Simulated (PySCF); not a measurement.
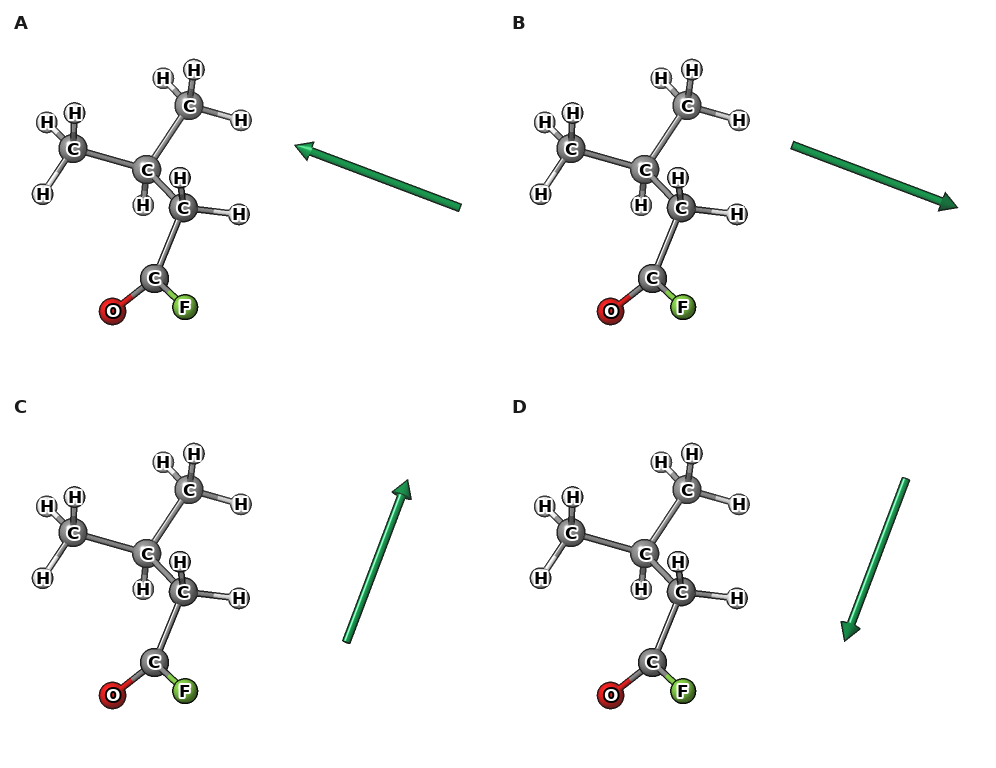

The same molecule four times, each with an arrow. The computed structure is the end point of a GFN2-xTB optimisation. No frequency run is at hand to confirm it as a minimum. Level of theory: CAM-B3LYP/def2-SVPD, gas phase (PySCF 2.14.0).

Which arrow points along the dipole moment, from the negative to the positive end?

C. The dipole moment is 3.16 D.

Run time: the TDDFT CAM-B3LYP/def2-SVPD run behind this (16 atoms in its input) took 44 s (wall time) on one thread of Arm Neoverse V2, with a peak memory of 0.97 GiB. The host was shared with other jobs, which can slow a run.
